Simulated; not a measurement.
# States layer by layer in two layers of TiSi₂N₄

The density of states of two layers of TiSi₂N₄, projected onto the atoms of each layer (r²SCAN-D4, 24 × 24 k-points in the plane). Symbols along the top name the layers, the dashed line is the valence edge. The brightest or darkest 1 % of values share one colour.

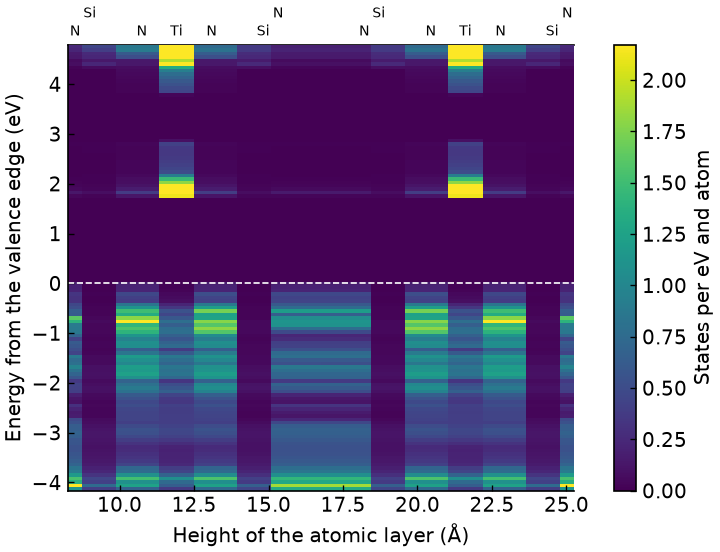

On this mesh of k-points the gap is 1.73 eV, and no layer has states in it. In the top 1 eV of the valence band the N layers at 10.7, 13.1, 20.4 and 22.8 Å have the most states per atom (1.00 per eV), in the lowest 1 eV of the conduction band the Ti layers at 11.9 and 21.6 Å (1.59). Whether such a sheet can be made isn't tested here.

Unless a measurement is named, the values are calculated.

Measured cost: 84 s on 4 threads of Arm Neoverse V2, shared host (SCF and DOS, r2SCAN-D4, TiSi2N4, 14 atoms, k-mesh 24×24×1, cutoff 500 eV).
